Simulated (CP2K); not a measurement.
**PM6 run of C7H14 (cis-1,2-dimethylcyclopentane)**

Aim: the vertical electron affinity of C7H14 (cis-1,2-dimethylcyclopentane) at PM6, from 2 runs. 

The results are computed with CP2K 2026.2.

2 further runs of the same task are left out: 1 that didn't finish, 1 set aside as unsound or not needed.

### 1 Starting point

C7H14 has 21 atoms, charge 0, and is taken as a singlet. As SMILES, `C[C@@H]1CCC[C@@H]1C`. The shape is that of a GFN2-xTB optimisation. This is one conformer, not always the lowest.

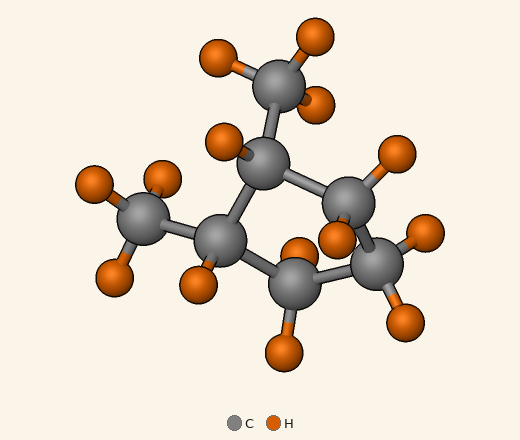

Viewed from a chosen angle; carbon grey, hydrogen orange.

### 2 Energy and forces at PM6

Input file molecule.inp:

```
&GLOBAL
 PROJECT_NAME molecule
 RUN_TYPE ENERGY_FORCE
 PRINT_LEVEL MEDIUM
&END
&FORCE_EVAL
 METHOD Quickstep
 &DFT
  &QS
   METHOD PM6
   EPS_DEFAULT 1.0E-10
   &SE
    &COULOMB
     CUTOFF [angstrom] 50
     RC_RANGE [angstrom] 0
    &END
    &EXCHANGE
     CUTOFF [angstrom] 50
     RC_RANGE [angstrom] 0
    &END
   &END
  &END
  &POISSON
   PERIODIC NONE
   POISSON_SOLVER ANALYTIC
  &END
  &SCF
   SCF_GUESS ATOMIC
   EPS_SCF 1.0E-07
   MAX_SCF 50
   &OT
    MINIMIZER DIIS
    PRECONDITIONER FULL_ALL
   &END
   &OUTER_SCF
    EPS_SCF 1.0E-07
    MAX_SCF 8
   &END
  &END
  &PRINT
   &MOMENTS
    PERIODIC F
    REFERENCE COM
    MAX_MOMENT 1
   &END
   &MO_CUBES
    NLUMO 1
    NHOMO -1
    WRITE_CUBE F
   &END
   &HIRSHFELD OFF
   &END
  &END
 &END
 &SUBSYS
  &CELL
   ABC 11.3 12.9 13
   PERIODIC NONE
  &END
  &COORD
   C      5.198980     5.061595     5.047305
   C      6.287460     5.584555     5.979365
   C      6.005430     5.202095     7.435705
   C      5.033460     6.273205     7.953515
   C      5.193880     7.479205     7.011825
   C      6.346040     7.119155     6.064125
   C      6.285380     7.854495     4.733175
   H      5.148480     3.976335     5.112475
   H      4.227440     5.464695     5.318545
   H      5.411770     5.326295     4.014755
   H      7.248500     5.179945     5.647475
   H      6.935020     5.235895     8.006305
   H      5.593360     4.197735     7.524715
   H      4.008530     5.902985     7.932335
   H      5.262720     6.538565     8.985245
   H      4.281790     7.641325     6.436425
   H      5.402410     8.398635     7.557845
   H      7.291470     7.378165     6.554335
   H      7.079450     7.512785     4.072425
   H      5.329710     7.695795     4.240255
   H      6.410340     8.923665     4.893255
  &END
 &END
 &PRINT
  &FORCES ON
  &END
 &END
&END
```

Started as:

```sh
$ OMP_NUM_THREADS=1 cp2k.psmp -i molecule.inp -o molecule.out
```

Output, shortened:

```text
CP2K| version string:                                       CP2K version 2026.2
[...]
 GLOBAL| Method name                                                        CP2K
[...]
 GLOBAL| Run type                                                   ENERGY_FORCE
[...]
                             - Atoms:                                         21
[...]
                             - Spherical basis functions:                     42
[...]
 Number of electrons:                                                         42
[...]
     1 OT DIIS     0.15E+00    0.0     0.32207713       -27.7079621293 -2.77E+01
[...]
    11 OT DIIS     0.15E+00    0.0     0.00000008       -38.5364480457 -2.55E-11
  *** SCF run converged in    11 steps ***
  Core-core repulsion energy [eV]:                           4561.96084873988093
  Core Hamiltonian energy [eV]:                             -1655.14762654085393
  Two-electron integral energy [eV]:                        -7910.88660487941797
  Electronic energy [eV]:                                   -5610.59092898056224
  Total energy [eV]:                                        -1048.63008024068131
  Atomic reference energy [eV]:                              1047.37289962538193
  Heat of formation [kcal/mol]:                               -28.99127600941575
[...]
 SE_DIPOLE| Moment [Debye]          0.06435312      -0.02029450       0.08956911
 SE_DIPOLE| Derivative [a.u.]       0.00000000       0.00000000       0.00000000
 *** WARNING in qs_scf_post_se.F:140 :: Printing of MO cube files not ***
 *** implemented for Semi-Empirical method.                           ***
 ENERGY| Total FORCE_EVAL ( QS ) energy [hartree]            -38.536448045733920
 FORCES| Atomic forces [hartree/bohr]
 FORCES|   Atom     x               y               z               |f|
 FORCES|      1  2.95027842E-03 -2.54142656E-03 -2.50754905E-04   3.90203406E-03
 FORCES|      2  1.50507410E-04 -4.45810885E-03 -7.37797916E-03   8.62159866E-03
 FORCES|      3 -3.06642101E-03 -3.59145350E-03  4.47202745E-03   6.50388388E-03
 FORCES|      4  8.86494018E-04  1.30112261E-03  9.18870316E-04   1.82294113E-03
 FORCES|      5 -2.51469829E-03  2.99506730E-03  3.40389743E-03   5.18465557E-03
 FORCES|      6 -5.26568980E-04  5.26148425E-03 -6.18164380E-03   8.13469185E-03
 FORCES|      7  2.11483815E-04 -1.30285613E-03  3.05276351E-03   3.32588703E-03
 FORCES|      8 -2.18693636E-03 -4.37092116E-03 -1.34614483E-03   5.06949192E-03
 FORCES|      9 -5.19417969E-03  1.11160268E-03 -4.41915953E-04   5.33014567E-03
 FORCES|     10 -6.83082676E-04  8.22012785E-04 -4.44506756E-03   4.57175378E-03
 FORCES|     11  9.25378370E-03 -3.33221270E-03 -2.73856627E-03   1.02095984E-02
 FORCES|     12  5.72866417E-03 -2.70337347E-03  5.19837136E-03   8.19444239E-03
 FORCES|     13 -1.62188375E-03 -5.68219460E-03  1.76864171E-03   6.16813877E-03
[...]
```

Wall time 0.66 s (1 thread of Arm Neoverse V2, shared host).

### 3 The doublet anion, same level

Input file job.inp:

```
&GLOBAL
  PROJECT_NAME job
  RUN_TYPE ENERGY_FORCE
  PRINT_LEVEL MEDIUM
&END GLOBAL

&FORCE_EVAL
  METHOD QUICKSTEP
  &DFT
    CHARGE -1
    MULTIPLICITY 2
    SPIN_POLARIZED T
    &QS
      METHOD PM6
      EPS_DEFAULT 1.0E-10
      &SE
        &COULOMB
          CUTOFF [angstrom] 50
          RC_RANGE [angstrom] 0
        &END COULOMB
        &EXCHANGE
          CUTOFF [angstrom] 50
          RC_RANGE [angstrom] 0
        &END EXCHANGE
      &END SE
    &END QS
    &POISSON
      PERIODIC NONE
      POISSON_SOLVER ANALYTIC
    &END POISSON
    # SCF settings
    &SCF
      SCF_GUESS ATOMIC
      EPS_SCF 1.0E-07
      MAX_SCF 30
      &OT
        MINIMIZER DIIS
        PRECONDITIONER FULL_ALL
      &END OT
      &OUTER_SCF
        EPS_SCF 1.0E-07
        MAX_SCF 10
      &END OUTER_SCF
    &END SCF
    &PRINT
      &MOMENTS
        PERIODIC F
        REFERENCE COM
        MAX_MOMENT 1
      &END MOMENTS
      &MO_CUBES
        NLUMO 5
        NHOMO -1
        WRITE_CUBE F
      &END MO_CUBES
      &HIRSHFELD OFF
      &END HIRSHFELD
    &END PRINT
  &END DFT
  &SUBSYS
    # box in angstrom
    &CELL
      ABC 11.3 12.9 13
      PERIODIC NONE
    &END CELL
    &COORD
      C      5.198980     5.061595     5.047305
      C      6.287460     5.584555     5.979365
      C      6.005430     5.202095     7.435705
      C      5.033460     6.273205     7.953515
      C      5.193880     7.479205     7.011825
      C      6.346040     7.119155     6.064125
      C      6.285380     7.854495     4.733175
      H      5.148480     3.976335     5.112475
      H      4.227440     5.464695     5.318545
      H      5.411770     5.326295     4.014755
      H      7.248500     5.179945     5.647475
      H      6.935020     5.235895     8.006305
      H      5.593360     4.197735     7.524715
      H      4.008530     5.902985     7.932335
      H      5.262720     6.538565     8.985245
      H      4.281790     7.641325     6.436425
      H      5.402410     8.398635     7.557845
      H      7.291470     7.378165     6.554335
      H      7.079450     7.512785     4.072425
      H      5.329710     7.695795     4.240255
      H      6.410340     8.923665     4.893255
    &END COORD
  &END SUBSYS
  # extra output
  &PRINT
    &FORCES ON
    &END FORCES
  &END PRINT
&END FORCE_EVAL
```

Started as:

```sh
$ OMP_NUM_THREADS=1 cp2k.psmp -i job.inp > job.out 2>&1
```

Output, shortened:

```text
CP2K| version string:                                       CP2K version 2026.2
[...]
 GLOBAL| Method name                                                        CP2K
[...]
 GLOBAL| Run type                                                   ENERGY_FORCE
[...]
                             - Atoms:                                         21
[...]
                             - Spherical basis functions:                     42
[...]
 Number of electrons:                                                         22
[...]
     1 OT DIIS     0.15E+00    0.0     0.15504416       -27.8127226999 -2.78E+01
[...]
    28 OT DIIS     0.15E+00    0.0     0.00000004       -38.4113024144  2.08E-10
  *** SCF run converged in    28 steps ***
  Core-core repulsion energy [eV]:                           4561.96084873988093
  Core Hamiltonian energy [eV]:                             -1668.92930869601605
  Two-electron integral energy [eV]:                        -7876.51246894592441
  Electronic energy [eV]:                                   -5607.18554316897826
  Total energy [eV]:                                        -1045.22469442909687
  Atomic reference energy [eV]:                              1047.37289962538193
  Heat of formation [kcal/mol]:                                49.53879260661811
[...]
 SE_DIPOLE| Moment [Debye]          0.97803152      -1.66690618       1.00258312
 SE_DIPOLE| Derivative [a.u.]       0.00000000       0.00000000       0.00000000
 *** WARNING in qs_scf_post_se.F:140 :: Printing of MO cube files not ***
 *** implemented for Semi-Empirical method.                           ***
 ENERGY| Total FORCE_EVAL ( QS ) energy [hartree]            -38.411302414384494
[...]
```

Wall time 1.4 s (1 thread of Arm Neoverse V2, shared host).

### 4 What came out

At PM6:

| quantity | value |
| --- | --- |
| singlet C7H14: total energy | -38.53645 Eh |
| singlet C7H14: dipole moment | 0.11 D |
| singlet C7H14: heat of formation at this unrelaxed shape | -29.0 kcal/mol |
| singlet C7H14: largest force on an atom | 0.673 eV/Å |
| doublet anion: total energy | -38.41130 Eh |
| doublet anion: heat of formation at this unrelaxed shape | 49.5 kcal/mol |
| doublet anion: largest force on an atom | 4.078 eV/Å |
| vertical electron affinity (to the doublet anion) | -3.405 eV |

In words: The anion lies 3.41 eV (79 kcal/mol) above the neutral: the electron isn't bound at this level. The largest force (singlet C7H14) is 0.67 eV/Å: the shape isn't a stationary point for this species at this level.
